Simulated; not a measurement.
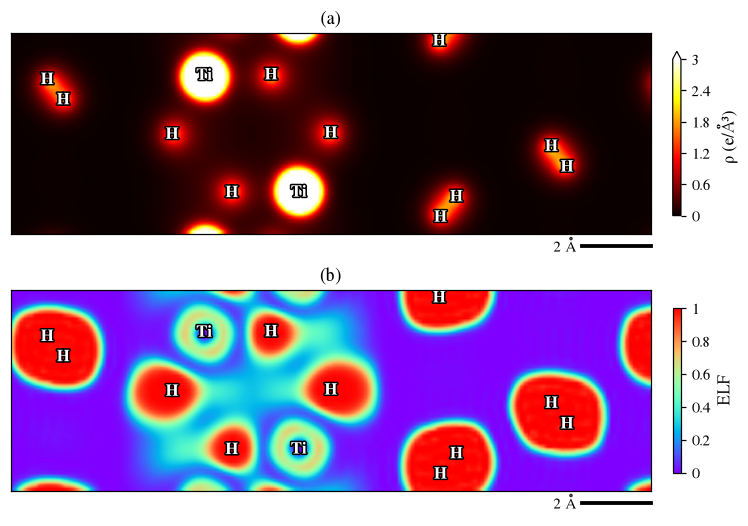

Figure 1: TiH5. (a) valence electron density; (b) ELF on the (110) plane of the conventional cell.

Space group P1; a generated structure, not necessarily the stable one; computed without spin polarisation.

Level of theory: DFT PBE, scalar-relativistic, plane waves, PAW.

```xyz
12
Lattice="2.9520 0.0000 0.0115 -1.4737 2.5580 -0.0037 -0.3917 -0.3221 17.8457" Properties=species:S:1:pos:R:3 pbc="T T T"
Ti    1.6835    0.7137    1.3652
Ti   -0.1735    1.2470   16.4857
H     0.2106    1.5674    0.5823
H    -1.2703    2.4181    2.2988
H    -1.6455    2.1007   15.5369
H     1.2994    0.3934   17.2686
H    -0.7121    1.6508   12.3931
H    -0.1962    1.3604   11.9332
H     0.9972    1.0594    5.4677
H     1.4952    0.7507    5.9354
H     2.1571    0.2314    9.1499
H     2.6744   -0.0779    8.7044
```

Read the bonding off the picture.

Answer.
- The section cuts through Ti and H sites.
- H–H (0.75 Å): ρ is about 1.8 e/Å³ halfway; the ELF is about 1 at the midpoint.
- Ti–H (1.94 Å): ρ at the midpoint is about 0.44 e/Å³; the ELF climbs to about 1 towards the hydrogen.
- The density dies away to nearly zero in the voids.
- The features right at Ti lie inside the PAW spheres, where the map follows smoothed inner orbitals and isn't to be read closely.

Time and hardware: the PBE cell relaxation behind this (12 atoms in its input) took 6.7 min of wall time on 3 threads of Intel Xeon Platinum 8259CL (Skylake/Cascade Lake), with a peak memory of 0.93 GiB. The command was `dft run input.yaml --threads 3 --pin off --max-ram 7680MiB --backend cpu --events-out ev --progress --plain --runs-dir out`. The host was shared, and the program was a development build.
